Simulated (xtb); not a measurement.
# Run report: GeH2Br, frequency calculation

- system: GeH2Br, multiplicity 2
- method: GFN2-xTB (xtb 6.7.1 later snapshot)

The geometry was optimised with GFN2-xTB.

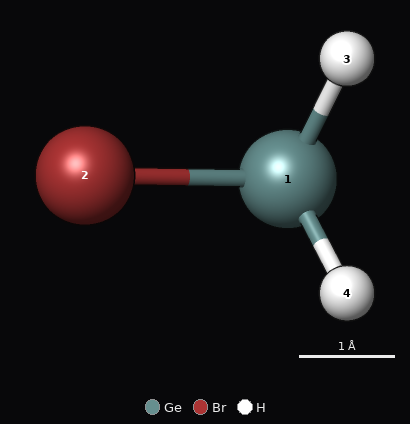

The structure as given in the input (ball-and-stick view, seen on its broad side; atoms are numbered from 1 in the order of the input). Sticks mark near contacts. Bond lengths as drawn: Br–Ge 2.32 Å and Ge–H 1.59 Å.

**Key numbers**

| quantity | value |
| --- | --- |
| outcome | converged |
| electrons treated | 13 |
| total energy | −7.037947 hartree |
| dispersion energy | −0.001938 hartree |
| basis functions | 22 |
| zero-point energy | 0.011405 hartree |
| dipole moment | 4.48 D |
| wavenumbers, lowest and highest | 270 and 1540 cm⁻¹ |
| hardware | 1 thread of Arm Neoverse V1, 24 GiB of memory available, shared host |
| peak memory | 0.072 GiB |

The record of the run, not the program, notes: no spin polarisation: high-spin states lie too high.

**The input (mol.xyz)**
```
4

Ge     0.129524    -0.571818    -0.324098
Br     0.982224     0.320817     1.636380
H     -1.425967    -0.459708    -0.022984
H      0.369718     0.650509    -1.309498
```

**File .CHRG**
```
0
```

**File .UHF**
```
1
```

Launch command:
```bash
xtb --hess --raman --ptb -- mol.xyz > xtb.out
```

**What the program printed**
```
* xtb version 6.7.1
   ID    Z sym.   atoms
    1   32 Ge     1
    2   35 Br     2
    3    1 H      3, 4

           -------------------------------------------------
          |                Calculation Setup                |
           -------------------------------------------------

          program call               : xtb --hess --raman --ptb -- mol.xyz
          coordinate file            : mol.xyz
          omp threads                :                     1

           -------------------------------------------------
          |                 G F N 2 - x T B                 |
           -------------------------------------------------

      * Hamiltonian:
        H0-scaling (s, p, d)           1.850000    2.230000    2.230000
        zeta-weighting                 0.500000
      * Dispersion:
        s8                             2.700000
        a1                             0.520000
        a2                             5.000000
        s9                             5.000000
      * Repulsion:
        kExp                           1.500000    1.000000
        rExp                           1.000000
      * Coulomb:
        alpha                          2.000000
        third order                    shell-resolved
        anisotropic                    true
        a3                             3.000000
        a5                             4.000000
        cn-shift                       1.200000
        cn-exp                         4.000000
        max-rad                        5.000000

          ...................................................
          :                      SETUP                      :
          :.................................................:
          :  # basis functions                  22          :
          :  # atomic orbitals                  20          :
          :  # shells                            8          :
          :  # electrons                        13          :
          :  max. iterations                   250          :
          :  Hamiltonian                  GFN2-xTB          :
          :  restarted?                      false          :
          :  GBSA solvation                  false          :
          :  PC potential                    false          :
          :  electronic temp.          300.0000000     K    :
          :  accuracy                    1.0000000          :
          :  -> integral cutoff          0.2500000E+02      :
          :  -> integral neglect         0.1000000E-07      :
          :  -> SCF convergence          0.1000000E-05 Eh   :
          :  -> wf. convergence          0.1000000E-03 e    :
          :  Broyden damping             0.4000000          :
          :  net charge                          0          :
          :  unpaired electrons                  1          :
          ...................................................

 iter      E             dE          RMSdq      gap      omega  full diag
   1     -6.7638548 -0.676385E+01  0.904E+00    4.70       0.0  T
   2     -6.7518860  0.119688E-01  0.184E+01    5.07       1.0  T
   3     -6.9693636 -0.217478E+00  0.104E+01    5.20       1.0  T
   4     -7.0168481 -0.474845E-01  0.616E+00    5.26       1.0  T
   5     -7.0422870 -0.254388E-01  0.242E+00    5.18       1.0  T
   6     -7.0460684 -0.378139E-02  0.979E-01    5.21       1.0  T
   7     -7.0465913 -0.522955E-03  0.755E-01    5.22       1.0  T
   8     -7.0468822 -0.290941E-03  0.471E-01    5.22       1.0  T
   9     -7.0470333 -0.151023E-03  0.879E-02    5.22       1.0  T
  10     -7.0470301  0.315642E-05  0.824E-02    5.22       1.0  T
  11     -7.0470344 -0.427955E-05  0.490E-02    5.22       1.0  T
  12     -7.0470366 -0.216391E-05  0.108E-02    5.22       4.6  T
  13     -7.0470367 -0.119633E-06  0.393E-03    5.22      12.7  T
  14     -7.0470367  0.211342E-08  0.409E-03    5.22      12.2  T
  15     -7.0470367 -0.140155E-07  0.592E-04    5.22      84.5  T
  16     -7.0470367 -0.335647E-09  0.138E-04    5.22     362.7  T

   *** convergence criteria satisfied after 16 iterations ***

         #    Occupation            Energy/Eh            Energy/eV
      -------------------------------------------------------------
         1        2.0000           -0.8427470             -22.9323
         2        2.0000           -0.6433534             -17.5065
         3        2.0000           -0.4635639             -12.6142
         4        2.0000           -0.4619869             -12.5713
         5        2.0000           -0.4376862             -11.9100
         6        2.0000           -0.4278790             -11.6432
         7        1.0000           -0.3824411             -10.4068 (HOMO)
         8                         -0.1905745              -5.1858 (LUMO)
         9                         -0.1753215              -4.7707
        10                         -0.0980757              -2.6688
        11                         -0.0206544              -0.5620
        12                          0.0090986               0.2476
       ...                                ...                  ...
        20                          1.2576968              34.2237
      -------------------------------------------------------------
                  HL-Gap            0.1918666 Eh            5.2210 eV
             Fermi-level           -0.3458339 Eh           -9.4106 eV

 SCC (total)                   0 d,  0 h,  0 min,  0.003 sec
 SCC setup                      ...        0 min,  0.000 sec (  2.050%)
 Dispersion                     ...        0 min,  0.000 sec (  0.726%)
 classical contributions        ...        0 min,  0.000 sec (  0.166%)
 integral evaluation            ...        0 min,  0.000 sec ( 11.644%)
 iterations                     ...        0 min,  0.002 sec ( 67.849%)
 molecular gradient             ...        0 min,  0.000 sec ( 14.951%)
 printout                       ...        0 min,  0.000 sec (  2.149%)

         :::::::::::::::::::::::::::::::::::::::::::::::::::::
         ::                     SUMMARY                     ::
         :::::::::::::::::::::::::::::::::::::::::::::::::::::
         :: total energy              -7.037946884654 Eh    ::
         :: gradient norm              0.000020132620 Eh/a0 ::
         :: HOMO-LUMO gap              5.220956960531 eV    ::
         ::.................................................::
         :: SCC energy                -7.047036600431 Eh    ::
         :: -> isotropic ES           -0.005663756195 Eh    ::
         :: -> anisotropic ES         -0.000334969760 Eh    ::
         :: -> anisotropic XC         -0.009115202580 Eh    ::
         :: -> dispersion             -0.001938088450 Eh    ::
         :: repulsion energy           0.009089715777 Eh    ::
         :: add. restraining           0.000000000000 Eh    ::
         :: total charge               0.000000000000 e     ::
         :::::::::::::::::::::::::::::::::::::::::::::::::::::

           -------------------------------------------------
          |                Numerical Hessian                |
           -------------------------------------------------
step length          :   0.00500
SCC accuracy         :   0.30000
Hessian scale factor :   1.00000
frozen atoms in %    :   0.00000    0
RMS gradient         :   0.00002
estimated CPU  time      0.00 min
Hessian matrix computed using GFN2-xTB.

           -------------------------------------------------
          |                      P T B                      |
           -------------------------------------------------

                              @@@ @

Calculating vibrational intensities using PTB ...
estimated CPU  time      0.00 min
... done.

writing file <hessian>, containing the non-mass-weighted Hessian matrix in atomic units (Eₕ/Bohr²).

 projected vibrational frequencies (cm⁻¹)
eigval :       -0.00    -0.00     0.00     0.00     0.00     0.00
eigval :      270.10   530.93   540.80   777.15  1347.89  1539.50
           -------------------------------------------------
          |                Property Printout                |
           -------------------------------------------------

    * Orbital Energies and Occupations

         #    Occupation            Energy/Eh            Energy/eV
      -------------------------------------------------------------
         1        2.0000           -0.8427465             -22.9323
         2        2.0000           -0.6433537             -17.5065
         3        2.0000           -0.4635641             -12.6142
         4        2.0000           -0.4619866             -12.5713
         5        2.0000           -0.4376857             -11.9100
         6        2.0000           -0.4278786             -11.6432
         7        1.0000           -0.3824412             -10.4068 (HOMO)
         8                         -0.1905745              -5.1858 (LUMO)
         9                         -0.1753218              -4.7707
        10                         -0.0980758              -2.6688
        11                         -0.0206544              -0.5620
        12                          0.0090987               0.2476
        13                          0.0287891               0.7834
        14                          0.0333945               0.9087
        15                          0.0357129               0.9718
        16                          0.1144112               3.1133
        17                          0.1152235               3.1354
        18                          0.3342608               9.0957
       ...                                ...                  ...
        20                          1.2576967              34.2237
      -------------------------------------------------------------
                  HL-Gap            0.1918667 Eh            5.2210 eV
             Fermi-level           -0.3458339 Eh           -9.4106 eV

     #   Z          covCN         q      C6AA      α(0)
     1  32          2.651     0.232   216.203    28.700
     2  35          0.839    -0.154   189.063    22.169
     3   1          0.906    -0.039     3.833     3.063
     4   1          0.906    -0.039     3.833     3.063

 Mol. C6AA /au·bohr⁶  :       1039.493655
 Mol. C8AA /au·bohr⁸  :      69189.457956
 Mol. α(0) /au        :         56.994897

Wiberg/Mayer (AO) data.
largest (>0.10) Wiberg bond orders for each atom

 ---------------------------------------------------------------------------
Molecule has the following symmetry elements: (sigma)
It seems to be the Cs point group
     #   Z sym  total        # sym  WBO       # sym  WBO       # sym  WBO
 ---------------------------------------------------------------------------
     1  32      2.865 --     2      1.217     4      0.824     3      0.824
     2  35      1.359 --     1      1.217
     3   1      0.979 --     1      0.824
     4   1      0.979 --     1      0.824
 ---------------------------------------------------------------------------

Topologies differ in total number of bonds
Writing topology from bond orders to xtbtopo.mol

molecular dipole:
                 x           y           z       tot (Debye)
 q only:       -0.152      -0.358      -0.521
   full:       -0.537      -0.825      -1.461       4.478
molecular quadrupole (traceless):
                xx          xy          yy          xz          yz          zz
 q only:       -0.068      -0.538       1.347      -1.285      -0.029      -1.279
  q+dip:        1.353      -2.009       4.443      -5.595      -2.509      -5.795
   full:        1.043      -2.172       4.692      -5.451      -2.078      -5.735

           -------------------------------------------------
          |               Frequency Printout                |
           -------------------------------------------------
 projected vibrational frequencies (cm⁻¹)
eigval :       -0.00    -0.00     0.00     0.00     0.00     0.00
eigval :      270.10   530.93   540.80   777.15  1347.89  1539.50
 reduced masses (amu)
    1:      4.21    2:     51.42    3:     44.13    4:     19.55    5:     21.82    6:      1.30
    7:     50.57    8:      1.03    9:      1.04   10:      1.03   11:      1.02   12:      1.03
 IR intensities (km·mol⁻¹)
    1:      1.96    2:      0.05    3:      0.15    4:      0.84    5:      0.09    6:      0.80
    7:     20.52    8:     34.29    9:     54.23   10:    112.04   11:    100.44   12:    323.60
 Raman intensities (Ä⁴*amu⁻¹)
    1:      1.07    2:      0.10    3:      0.29    4:      1.54    5:      0.42    6:      2.86
    7:     27.57    8:     22.31    9:     20.31   10:     43.34   11:    842.71   12:    346.41
 output can be read by thermo (or use thermo option).
 writing <g98.out> molden fake output.
 recommended (thermochemical) frequency scaling factor: 1.0
           -------------------------------------------------
          |             Thermodynamic Functions             |
           -------------------------------------------------

cs  symmetry found (for desy threshold:  0.10E+00) used in thermo

          ...................................................
          :                      SETUP                      :
          :.................................................:
          :  # frequencies                           6      :
          :  # imaginary freq.                       0      :
          :  linear?                             false      :
          :  only rotor calc.                    false      :
          :  symmetry                               cs      :
          :  rotational number                       1      :
          :  scaling factor                  1.0000000      :
          :  rotor cutoff                   50.0000000 cm⁻¹ :
          :  imag. cutoff                  -20.0000000 cm⁻¹ :
          :.................................................:

    mode    ω/cm⁻¹     T·S(HO)/kcal·mol⁻¹    T·S(FR)/kcal·mol⁻¹   T·S(vib)
   ------------------------------------------------------------------------
       1    270.10    -0.47572 ( 99.88%)    -0.55673 (  0.12%)    -0.47581
   ------------------------------------------------------------------------

   temp. (K)  partition function   enthalpy   heat capacity  entropy
                                   cal/mol     cal/K/mol   cal/K/mol   J/K/mol
 298.15  VIB   1.65                  599.497      4.949      3.004
         ROT  0.356E+05              888.727      2.981     23.806
         INT  0.586E+05             1488.224      7.930     26.810
         TR   0.588E+26             1481.212      4.968     41.016
         TOT                        2969.4366    12.8981    67.8255   283.7819

       T/K    H(0)-H(T)+PV         H(T)/Eh          T*S/Eh         G(T)/Eh
   ------------------------------------------------------------------------
    298.15    0.473210E-02    0.161375E-01    0.322261E-01   -0.160886E-01
   ------------------------------------------------------------------------

         :::::::::::::::::::::::::::::::::::::::::::::::::::::
         ::                  THERMODYNAMIC                  ::
         :::::::::::::::::::::::::::::::::::::::::::::::::::::
         :: total free energy          -7.054035508683 Eh   ::
         ::.................................................::
         :: total energy               -7.037946884670 Eh   ::
         :: zero point energy           0.011405365542 Eh   ::
         :: G(RRHO) w/o ZPVE           -0.027493989555 Eh   ::
         :: G(RRHO) contrib.           -0.016088624013 Eh   ::
         :::::::::::::::::::::::::::::::::::::::::::::::::::::

           -------------------------------------------------
          | TOTAL ENERGY               -7.037946884670 Eh   |
          | TOTAL ENTHALPY             -7.021809420690 Eh   |
          | TOTAL FREE ENERGY          -7.054035508683 Eh   |
          | GRADIENT NORM               0.000019860908 Eh/α |
          | HOMO-LUMO GAP               5.220958572763 eV   |
           -------------------------------------------------

------------------------------------------------------------------------
------------------------------------------------------------------------
 total:
 *  cpu-time:     0 d,  0 h,  0 min,  0.193 sec
 * ratio c/w:     1.000 speedup
 SCF:
 *  cpu-time:     0 d,  0 h,  0 min,  0.003 sec
 * ratio c/w:     0.999 speedup
 analytical hessian:
 *  cpu-time:     0 d,  0 h,  0 min,  0.182 sec
 * ratio c/w:     1.000 speedup
```

**File vibspectrum**
```
$vibrational spectrum
#  mode     symmetry     wave number   IR intensity   Raman activity   Raman scatt. cross-section   selection rules
#                           (cm⁻¹)      (km*mol⁻¹)      (Å⁴*amu⁻¹)             (Å²*sr⁻¹)              IR     RAMAN
     1                      -0.00         0.00000         0.00000             0.00000E+00              -       -
     2                      -0.00         0.00000         0.00000             0.00000E+00              -       -
     3                       0.00         0.00000         0.00000             0.00000E+00              -       -
     4                       0.00         0.00000         0.00000             0.00000E+00              -       -
     5                       0.00         0.00000         0.00000             0.00000E+00              -       -
     6                       0.00         0.00000         0.00000             0.00000E+00              -       -
     7        a            270.10        20.51933        27.57044             0.11038E-12             YES     YES
     8        a            530.93        34.29450        22.30734             0.33947E-13             YES     YES
     9        a            540.80        54.22725        20.31136             0.30165E-13             YES     YES
    10        a            777.15       112.03570        43.33891             0.40407E-13             YES     YES
    11        a           1347.89       100.44157       842.70947             0.39125E-12             YES     YES
    12        a           1539.50       323.60189       346.40660             0.13482E-12             YES     YES
$end
```

**Standard error**
```
normal termination of xtb
```

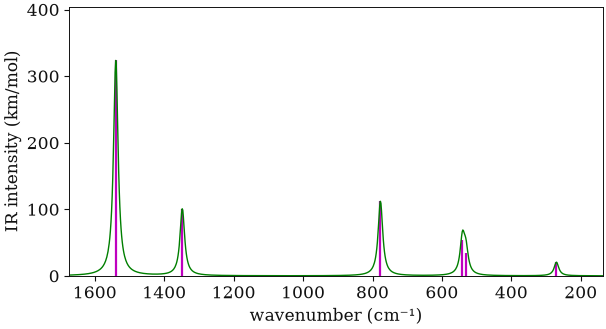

Harmonic infrared spectrum, unscaled: sticks (degenerate modes added up, dark ones marked on the axis) with a Lorentzian envelope of 16 cm⁻¹ full width, scaled to the tallest stick. 6 modes from 270 to 1540 cm⁻¹, none imaginary. The strongest line is at 1540 cm⁻¹ (324 km/mol). All modes, in cm⁻¹ (km/mol): 270 (21), 531 (34), 541 (54), 777 (112), 1348 (100), 1540 (324).

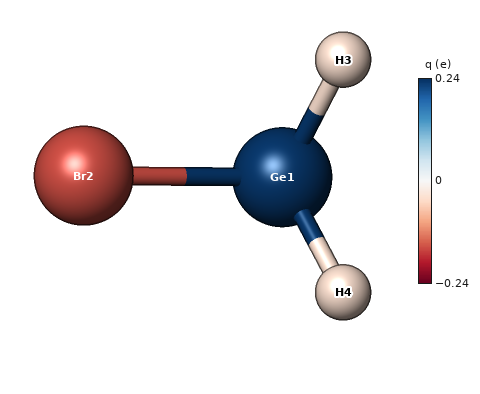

Mulliken charges, as the colour of each atom (ball-and-stick view, seen on its broad side; atoms are numbered from 1 in the order of the input). By element: Ge +0.23, Br −0.15 and H −0.04 e.
